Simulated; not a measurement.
## Single-point calculation, with input and output: GdSn$_{3}$

GdSn$_{3}$ (Pm-3m, 4 atoms in the cell), computed with DFT PBE+U, scalar-relativistic, plane waves, PAW, Ueff = 4 eV on Gd f, spin-polarised.

It belongs to a series of runs on one base structure; here: bands on a fine mesh, Fermi surface. Figures and captions count atoms from 1; the log counts them from 0 in places.

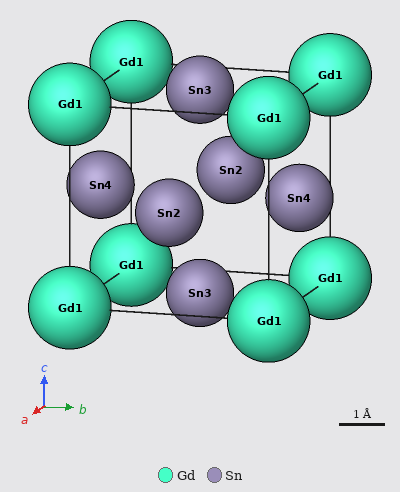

*The structure as given in the input (spheres-only view of the cell of the calculation, seen slightly off an axis; atoms are numbered from 1 in the order of the input). An atom can appear more than once, as a periodic image.*

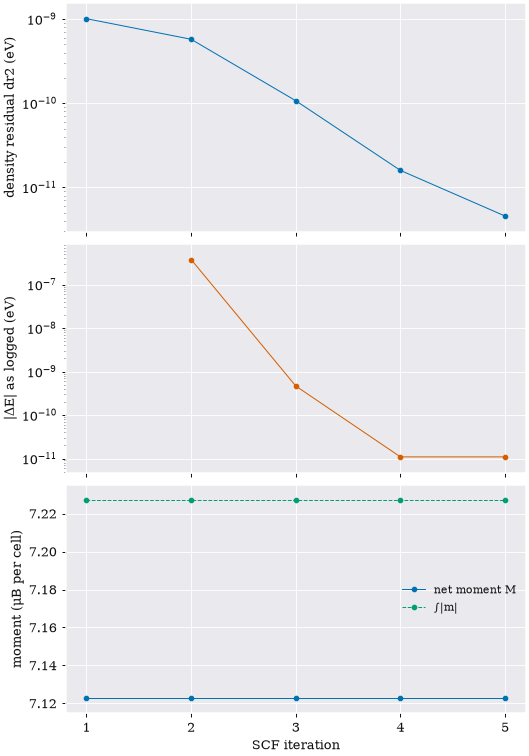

*Convergence of the self-consistent field: density residual dr2, size of the energy change and magnetic moment against the SCF iteration.*

The residual falls at every step. The net moment stays at 7.1 μB per cell.

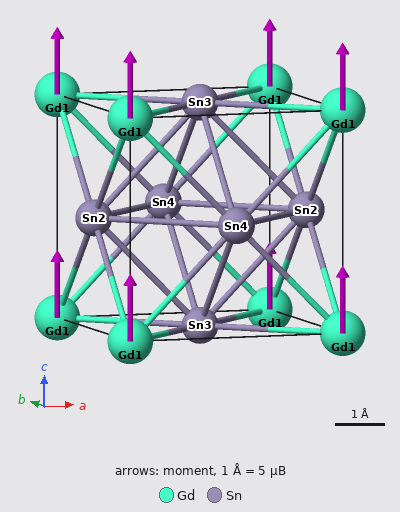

*Magnetic moments of the sites as pink arrows (ball-and-stick view of the cell of the calculation, seen slightly off an axis; atoms are numbered from 1 in the order of the input); small moments hardly show. The run is collinear, so the axis drawn is arbitrary.*

Site moments: Gd1 (7.09 μB). They are counted near the atoms and needn't add up to the moment of the cell.

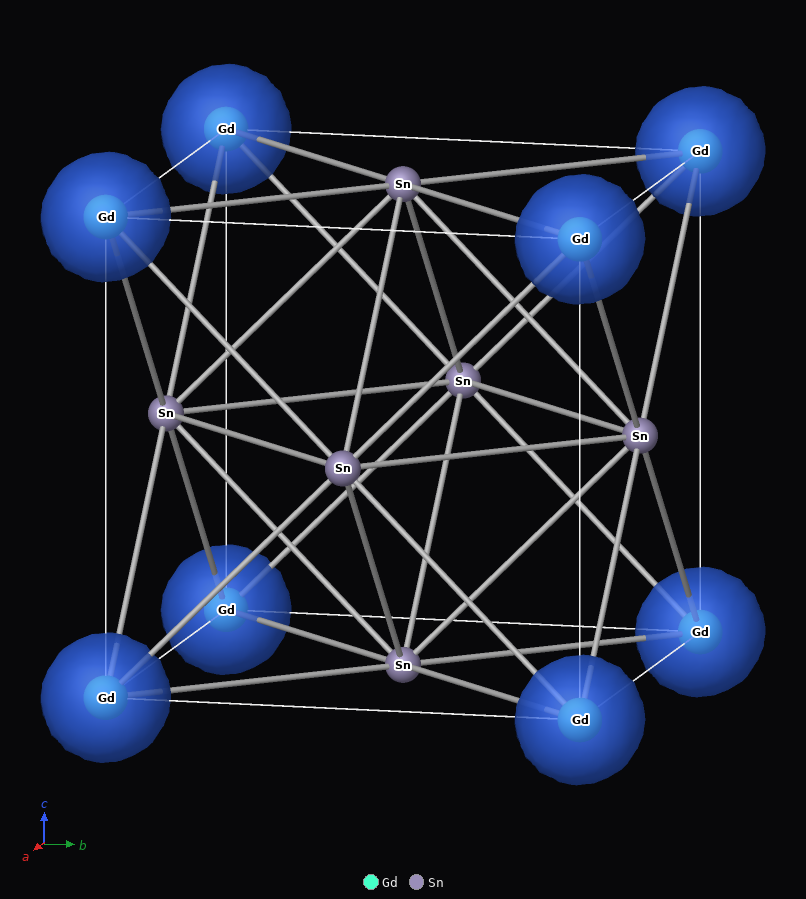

*Isosurfaces of the spin density (up minus down) at +2 (blue) and −2 e/Å³ (red), seen slightly off an axis. Sticks mark near contacts. The outline is the cell set on symmetry axes.*

The cell of the calculation (4 atoms) carries 7.1 μB net. Only one sign reaches the isovalue. Core electrons are frozen (PAW), so the fields are smoothed inside the atomic spheres.

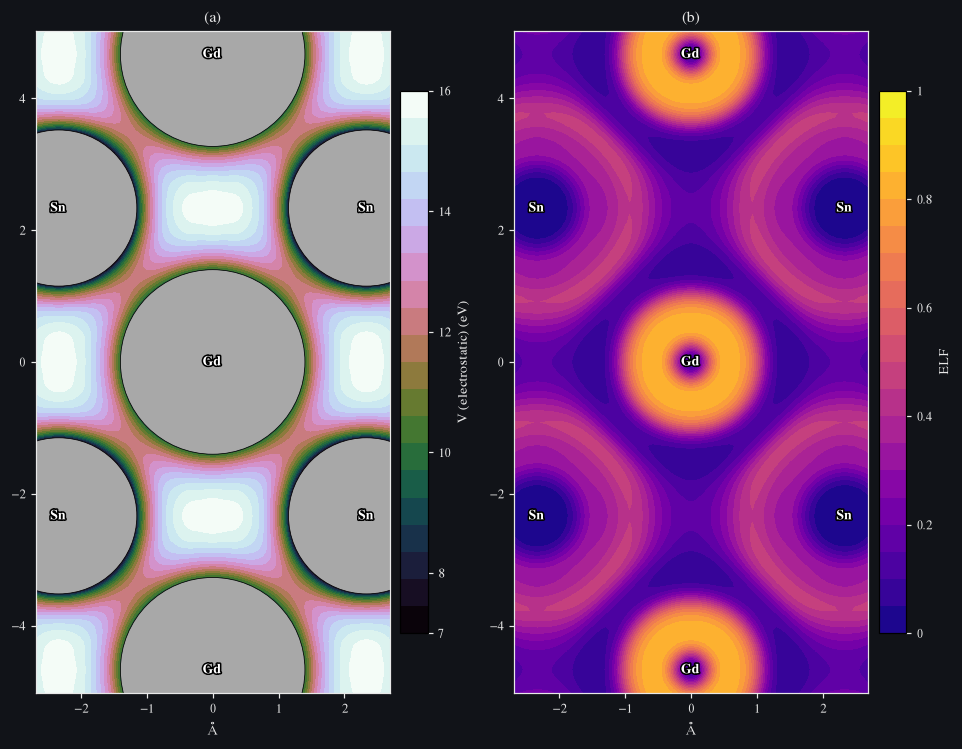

*(a) electrostatic potential energy of an electron; (b) ELF on the (001) plane of the conventional cell. Grey discs, where drawn, cover atomic cores.*

Gd–Sn (3.30 Å): the ELF is about 0.25 at the midpoint and 0.10 at its lowest between the atoms (no localised pair between them). The strong features right at Gd lie inside the PAW spheres (semicore, d or f shells) and say nothing about bonding. Outside the cores the potential energy rises away from the atoms and is highest about 2.3 Å from the nearest atoms; outside the discs it spans about 9 eV, and its zero is arbitrary.

These pictures come from the run below.

### Input
```yaml
crystal:
  lattice:
    - [4.6700005655, 0.0, 0.0]
    - [0.0, 4.6700005655, 0.0]
    - [0.0, 0.0, 4.6700005655]
  atoms:
    - { symbol: Gd, position: [0.0, 0.0, 0.0], spin: 7.8 }
    - { symbol: Sn, position: [0.0, 0.5, 0.5] }
    - { symbol: Sn, position: [0.5, 0.5, 0.0] }
    - { symbol: Sn, position: [0.5, 0.0, 0.5] }
basis:
  ecutwfc: 420
  ecutrho_ratio: 4
kpoints:
  mp_grid: { grid: [6, 6, 6] }
hamiltonian:
  xc: pbe
  hubbard: { sites: [{ species: Gd, l: f, u_eff: 4.0 }] }
scf:
  occupations: { method: gaussian, width: 0.05 }
  lower_state_search: "off"
output:
  forces: true
  stress: true
  eigenvalues: true
  populations: true
  hubbard: { sites: [{ species: Gd, l: f }] }
  eigenstates:
    nscf_kmesh: { grid: [10, 10, 10] }
    de_dk: true
    e_range: [-2.5, 2.5]
  write_density: true
  write_potential: true
  elf: true
  volumetric_format: npy
magnetization:
  spin_polarized: true
checkpoint:
  read: start.run
  write: ck
  compress: false
  write_wavefunctions: false
  write_every: 100000
```

Command:
```bash
dft run input.yaml --threads 4 --pin off --max-ram 9216MiB --backend cpu --events-out ev --progress --plain --runs-dir out
```

### What the program printed
```
Warning: checkpoint.read: spin seed differs: saved 44c3d0955c8f…, current cbe329c229a0…; the loaded state replaces the seed-built initial guess (but the starting_ns of a DFT+U solve that opens without the state's occupation matrices), so the run may converge into the producing seed's basin, or, where the symmetry group that follows from this deck's starting moments and starting_ns does not hold the saved magnetisation, lose that magnetisation at its first build. Where atoms have moved since the state was saved, this difference can also decide whether moments are moved with them. A self-consistent run of this deck without the state starts from its starting moments and, under a DFT+U term, its starting_ns
Gd: projections on atomic orbitals take those of the free atom [Kr 4d10] 4f7 5s2 5p6 5d1 6s2, of charge +0.00 (hamiltonian.pseudopotentials.projection_atoms); the dataset's partial waves leave at most 2.5e-4 of an orbital's norm unspanned inside its sphere
Sn: projections on atomic orbitals take those of the free atom [Kr] 4d10 5s2 5p2, of charge +0.00 (hamiltonian.pseudopotentials.projection_atoms); the dataset's partial waves leave at most 5.0e-6 of an orbital's norm unspanned inside its sphere
Engine: dft, aarch64-unknown-linux-gnu
Pseudopotentials: kind: paw
Pseudopotential: Gd, paw, valence charge 18, recommended cutoff 420 eV (normal), Gd.paw
Pseudopotential: Sn, paw, valence charge 14, recommended cutoff 420 eV (normal), Sn.paw
Functional definition: PBE
  parameter kappa = 0.804
  parameter beta = 0.06672455060314922
  exchange = pbe_x(kappa = kappa, mu = beta*pi^2/3)
  correlation = pbe_c(beta = beta)
Crystal: 4 atoms, lattice volume = 101.848 Å³
Basis set: ecut = 420 eV, 1935 PW (Γ), exchange–correlation on 64×64×64 points (8 copies of the dense FFT grid, shifted against one another)
Bands: 41, of which v1, the nominal top of the filled ones, is band 30 counted from 1 (29 counted from 0)
Symmetry: 48 space group operations
Space group: Pm-3m (ITA 221), of the structure as read, at distance tolerance 4.7e-5 Å
Magnetic group: BNS 221.92 (UNI 1594), of the structure as read, at distance tolerance 4.7e-5 Å
k-points: 20 of 216
Non-local potential: Gd, projectors of the file, l = 0: 3, l = 1: 2, l = 2: 2, l = 3: 3
Non-local potential: Sn, projectors of the file, l = 0: 2, l = 1: 2, l = 2: 2, l = 3: 2
PAW form: soft (Blöchl's): semilocal exchange-correlation on the pseudo side does not see the compensation charge
PAW one-centre angular grid: Gd, 590 points (default); XC on 64 Gauss nodes
PAW one-centre angular grid: Sn, 590 points (default); XC on 64 Gauss nodes
Initial density: read from a saved state, or passed on in memory by an earlier SCF of this step, an earlier step, the calling program or the single point that the run made first
Starting moments: Σ|m| = 7.8 μB on 1 of 4 sites; this step starts from the density that it was given
Initial wavefunctions: pseudopotential atomic-orbital guess
Functional: x = pbe(κ = 0.804, μ = 0.2195149727645171), c = pbe(β = 0.06672455060314922)
iter 1 solved again at ethr=1.75e-8 eV; its pass at ethr=3.10e-3 eV (dr2=1.05e-5 eV) is discarded
SCF iter   1: F=—  HF=-27406.487183 eV  |F-HF|=—  |Δ(HF+E_count)|=         —  Δρ=7.11e-7 (↑5.07e-7 ↓7.11e-7)  dr2=1.01e-9  dr2_m=7.73e-11  M=7.123 μB ∫|m|=7.227 μB  β_m=0.30  ethr=1.75e-8  ⟨swp⟩=4.0  Hψ=12154  notcnv=0
preconditioner: auto → Kerker (q_TF=auto, 2.498 Å⁻¹)  [metal: Δε(μ)=0.027 eV  Ē_g=17.770 eV  σ=0.050 eV  W_gap=0.29  n_scr=26 (ndim 8)  ℏωp=28.0 eV  f_vac=0.000  D(μ)=3.12/eV (n_scr^D=26)]
spin=Collinear: Kerker preconditioning applied to the charge; magnetization (m = ρ↑ − ρ↓) channel mixes plain (no charge-response kernel on spin).
SCF iter   2: F=—  HF=-27406.487184 eV  |F-HF|=—  |Δ(HF+E_count)|=   3.79e-7  Δρ=5.01e-7 (↑4.33e-7 ↓5.01e-7)  dr2=5.75e-10  dr2_m=3.52e-11  M=7.123 μB ∫|m|=7.227 μB  β_m=0.61  ethr=1.69e-12  ⟨swp⟩=3.7  Hψ=4068  notcnv=0
SCF iter   3: F=—  HF=-27406.487184 eV  |F-HF|=—  |Δ(HF+E_count)|=  4.66e-10  Δρ=2.27e-7 (↑1.51e-7 ↓2.27e-7)  dr2=1.07e-10  dr2_m=8.22e-12  M=7.123 μB ∫|m|=7.227 μB  β_m=0.64  ethr=1.00e-12  ⟨swp⟩=2.0  Hψ=2829  notcnv=0
SCF iter   4: F=—  HF=-27406.487184 eV  |F-HF|=—  |Δ(HF+E_count)|=  1.09e-11  Δρ=7.18e-8 (↑6.32e-8 ↓7.18e-8)  dr2=1.59e-11  dr2_m=1.32e-12  M=7.123 μB ∫|m|=7.227 μB  β_m=0.82  ethr=1.00e-12  ⟨swp⟩=1.1  Hψ=1646  notcnv=0
SCF iter   5: F=-27406.487184 eV  HF=-27406.487184 eV  |F-HF|=7.28e-12  |Δ(HF+E_count)|=  1.09e-11  Δρ=3.12e-8 (↑2.84e-8 ↓3.12e-8)  dr2=4.56e-12  dr2_m=6.29e-15  M=7.123 μB ∫|m|=7.227 μB  ethr=1.00e-12  ⟨swp⟩=7.2  Hψ=7220  notcnv=0
SCF 1 converged in 5 iterations: F = -27406.487184 eV  dr2 = 4.56e-12
  greatest PAW one-centre occupation: 0.998 electrons in one spin orbital (limit 2), on the Gd atom at site 0 (counted from 0), in its partial waves of l = 0
NSCF: frozen V_eff on 56 k-points
SCF converged after 5 iterations
Magnetization: 7.1232 μB (33.5616 up, 26.4384 down)
Absolute magnetization: 7.2277 μB (∫|ρ↑−ρ↓|, with the PAW one-centre terms)
Spin contamination: 0.0227 ħ² per cell (⟨S²⟩ above its minimum at these occupations)
Per-site moments (μB) at R_I (Å): [(7.088919157240775, 1.3621529905541505), (-0.009737951640977396, 1.3621529905541505), (-0.009737951640977485, 1.3621529905541505), (-0.009737951640977788, 1.3621529905541505)]
Free energy (F): -27406.487184 eV
Harris-Foulkes:  -27406.487184 eV  (|F-HF|=7.28e-12)
Internal energy: -27406.483289 eV  (E = F + TS)
E sigma→0 (E₀):  -27406.485236 eV
Entropy (-TS):   -0.003895 eV (-0.974 meV/atom)
Fermi energy:    13.210372 eV
--- Per-component energies (eV) ---
  E_band       = -189.757134
  E_kinetic    = 967.557664
  E_local      = -4218.161896  (includes V_loc(G=0)·N_el)
  E_nonlocal   = 189.179591
  E_hartree    = 2299.046351
  E_xc         = -1384.175999
  E_vxc        = -545.436003  (∫ρ·V_xc dr)
  E_hubbard    = 0.115139  (on-site DFT+U / exact-exchange correction)
  E_vhub       = -13.869313  (the Hubbard potential's part of the band-sum identity)
  E_paw        = -18856.622506  (= ΣΔE_a)
  E_vpaw       = -1167.119998  (= ΣTr[D̂ρ^β])
  E_aug_tail   = -0.000001  (compensation charges beyond the density's cutoff)
  E_ewald      = -6403.421632
  E_smearing   = -0.003895  (= −TS)
  E_closure    = 0.000000  (closes the sum)
  Σ components = -27406.487184   (vs F -27406.487184, Δ=0.00e0)
--- Forces (eV/Å), atoms counted from 1 ---
  atom   1  Gd    -0.00000000    -0.00000000     0.00000000
  atom   2  Sn     0.00000000     0.00000000     0.00000000
  atom   3  Sn     0.00000000    -0.00000000     0.00000000
  atom   4  Sn     0.00000000    -0.00000000    -0.00000000
  max |Σ_I F_I| component: 1.67e-28 eV/Å
--- Stress (GPa, compression-positive) ---
        2.908897       0.000000       0.000000
        0.000000       2.908897       0.000000
        0.000000       0.000000       2.908897
  P = ⅓ Tr σ = 2.9089 GPa (29.089 kbar)
--- Band table (eV; the first three rows and the last of 40) ---
  k-point 0 ↑: bands = ["-32.6309", "-10.0195", "-10.0195", "-10.0195", "-8.3887", "-8.3863", "-8.3863", "-8.3863", "-8.2494", "-8.2494", "-8.2103", "-8.2103", "-8.2050", "-8.2050", "-8.2050", "-8.1048", "-8.1048", "-8.1048", "-8.0823", "2.2785", "5.6961", "5.6961", "5.6961", "5.6991", "5.6991", "5.6991", "5.7108", "7.9209", "7.9209", "10.2190", "10.2190", "10.2190", "14.2671", "14.2671", "14.2671", "14.5419", "15.0582", "15.0582", "15.2067", "15.2067", "15.2067"]
  k-point 1 ↑: bands = ["-32.6307", "-10.0339", "-10.0248", "-10.0248", "-8.3840", "-8.3745", "-8.3675", "-8.3675", "-8.2466", "-8.2396", "-8.2181", "-8.2097", "-8.2074", "-8.1984", "-8.1984", "-8.1238", "-8.1238", "-8.1048", "-8.0911", "2.4899", "5.6862", "5.6945", "5.6977", "5.6977", "5.7024", "5.7024", "5.7105", "7.0284", "8.0843", "10.2568", "10.2568", "10.9050", "13.2026", "13.5816", "13.5816", "14.3001", "15.0124", "15.5137", "16.2563", "16.2563", "17.1698"]
  k-point 2 ↑: bands = ["-32.6304", "-10.0625", "-10.0353", "-10.0353", "-8.3790", "-8.3391", "-8.3164", "-8.3164", "-8.2465", "-8.2351", "-8.2180", "-8.2123", "-8.2051", "-8.1881", "-8.1881", "-8.1721", "-8.1721", "-8.1141", "-8.1048", "3.0963", "5.5388", "5.6680", "5.6994", "5.6994", "5.7099", "5.7105", "5.7105", "5.7437", "8.5126", "10.3097", "10.3097", "11.6813", "12.0692", "13.1126", "13.1126", "14.3696", "15.1482", "15.4955", "16.1692", "16.1692", "17.7210"]
  k-point 19 ↓: bands = ["-29.5197", "-8.3295", "-8.3295", "-8.3295", "-8.2891", "-8.2891", "-8.2891", "-8.2853", "-8.2247", "-8.2247", "-8.2247", "-8.1805", "-8.1805", "-8.1040", "-8.1040", "-8.1040", "-7.7966", "-7.7966", "-7.7966", "5.9489", "5.9489", "5.9489", "8.1175", "9.8010", "9.8010", "9.8010", "14.4044", "14.8431", "14.8431", "14.8431", "14.9366", "14.9366", "14.9366", "14.9993", "16.3844", "16.3844", "17.3072", "17.3072", "17.3072", "19.3505", "19.3505"]
Occupation matrices written to [file]
--- Löwdin populations: 4 sites ---
  site symbol       q [e]    m [muB]
     0     Gd     17.8752     7.1912
     1     Sn     14.0020    -0.0222
     2     Sn     14.0020    -0.0222
     3     Sn     14.0020    -0.0222
  spilling = 0.001982 (of n_electrons = 60.000000)
--- Occupation matrices: 1 shell (run DFT+U table (all-electron-ortho-atomic); ε = 1.81e-5) ---
  Gd0 f_4F: site group Oh (m-3m)
  Gd0 f_4F up     Tr n = 6.9959  λ = 0.999 0.999 0.999 1.000 1.000 1.000 1.000  [3× z(x2-y2) 0.33 (T2u 1.00) T2u(1.00) | xyz 1.00 (A2u 1.00) A2u(1.00) | 3× z3 0.33 (T1u 1.00) T1u(1.00)]
  Gd0 f_4F dn     Tr n = 0.0539  λ = 0.005 0.005 0.005 0.005 0.012 0.012 0.012  [4× z3 0.25 (T1u 0.75) T1u(0.75) | 3× z(x2-y2) 0.33 (T2u 1.00) T2u(1.00)]
  Tr n, λ and their labels are of the run-group-symmetrised matrices; stabiliser: 48 of 96 elements of G0×{1,Θ} (closed), max defect 4.1e-15 at τ = 3.8e-6
--- Fermi surface from the table of eigenstates, both spin states counted (twice the sheets' area in a run without spin) ---
  How far the three rows differ hints at the mesh's error and does not bound it.
  reading                E - E_F (eV)   area (Å⁻²)  resistivity times mean free path along x, y, z (Ω·m²), under one mean free path over the surface
  by tetrahedra                0.0794       30.987  9.8659e-16  9.8659e-16  9.8659e-16
  by the states' slopes  not read: the table lacks a row of a band that the level cuts (widen output.eigenstates.e_range, raise output.eigenstates.top_band)
  on every second point        0.1092       17.027  1.7955e-15  1.7955e-15  1.7955e-15
```

### Summary

| quantity | value |
| --- | --- |
| outcome | converged |
| space group (tolerance 0.01 Å) | Pm-3m (221) |
| electrons treated | 60 |
| free energy | −27406.4872 eV |
| Fermi energy | 13.210 eV |
| gap on the k-point mesh | none (metallic) |
| net moment of the cell | 7.12 μB |
| integrated absolute moment | 7.23 μB |
| pressure | 2.91 GPa |
| largest force (length of the vector) | under 0.001 eV/Å |
| hardware | 4 threads of Arm Neoverse V2, 112 GiB of memory available, shared host |
| wall time | 8.3 s (CPU time 31 s) |
| peak memory | 0.69 GiB |

The program warns: the state was not tested for a lower one. DFT+U on an f shell has many self-consistent states, and spin–orbit coupling is left out here.
